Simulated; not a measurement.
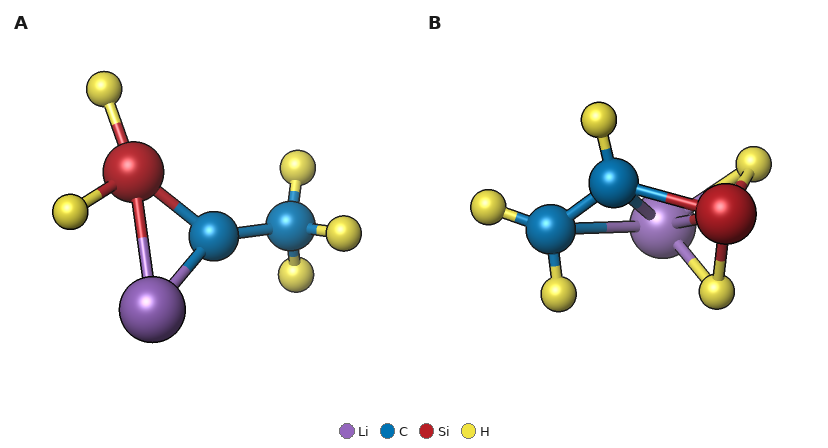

2 stationary structures of one formula. Geometries: PBE0-D4/def2-TZVP. Electronic energies: RHF-CCSD(T) (frozen core)/def2-TZVPP, without zero-point energy. No frequency run is at hand to confirm each as a minimum. Each is one conformer, not always the lowest.

Rank them by energy, lowest first.

Answer. B is lowest; A lies 1.149 eV above it.

Run times: of two timed runs behind this (CCSD(T)/def2-TZVPP), the shorter took 42 s of wall time and the longer 46 s, on 2 threads of Arm Neoverse V1. Shared hosts; development build.
